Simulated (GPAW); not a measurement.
# Eigenchannels: Ge chain with a Pt atom on top of one atom

The transmission of a Ge chain with a Pt atom on top of one atom is taken apart here into eigenchannels, independent ways through the junction (PBE in GPAW, DZP basis). They are numbered by size at each energy, so that one number can stand for different waves at different energies. The atoms stand where they were built, without relaxation. Spin–orbit coupling is left out. Both spins are treated alike.

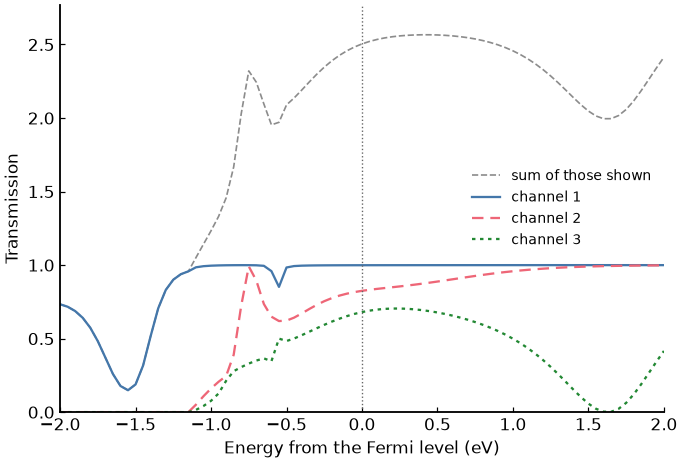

At the Fermi level channel 1, channel 2 and channel 3 pass 1.00, 0.82 and 0.68 of an electron wave for each spin. In this window channel 2 passes more than a tenth only from −1.05 eV on. The leads are straight, evenly spaced chains, which a free chain of such atoms needn't be.

Values given without a source come from calculations.

Cost of the run (GPAW, transmission, PBE, LCAO, Ge11Pt, 12 atoms, k-mesh 1×1×3, basis dzp, transverse mesh 1×1): 30 s of wall time on 1 thread of Arm Neoverse V2, shared host.
